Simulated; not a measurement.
# N on the Ag(100) surface

N atoms on one face of an Ag(100) slab of four planes, one for every four atoms of the outermost plane. The atoms were relaxed with PBE with D3(BJ) dispersion. Deeper planes are drawn paler.

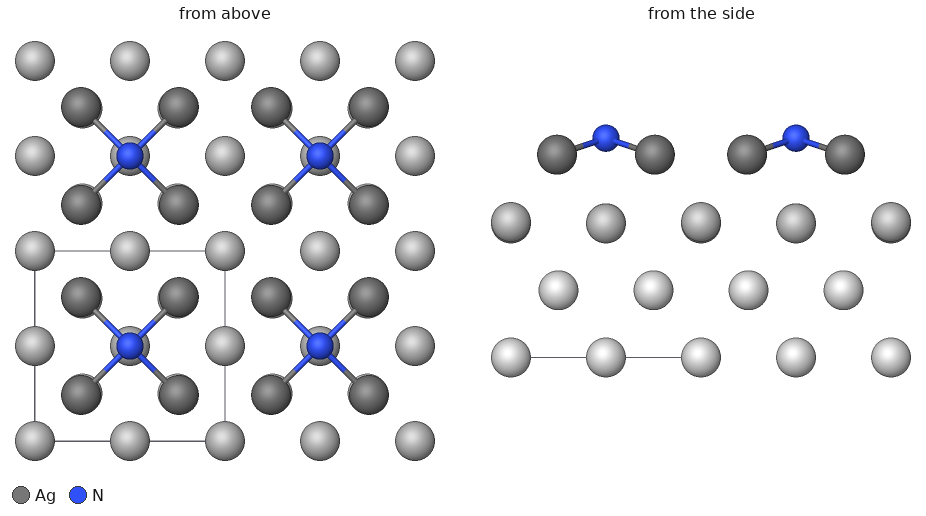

Each N sits in a hollow between four atoms, 0.50 Å above the outermost plane of Ag, with N–Ag distances of 2.17 Å. Whether another site would be lower in energy isn't told by this run.

The run (relaxation of atoms and DOS, PBE-D3(BJ), Ag16N, 17 atoms, k-mesh 5×5×1, cutoff 420 eV) took 2.4 min on 4 threads of Arm Neoverse V2, shared host.
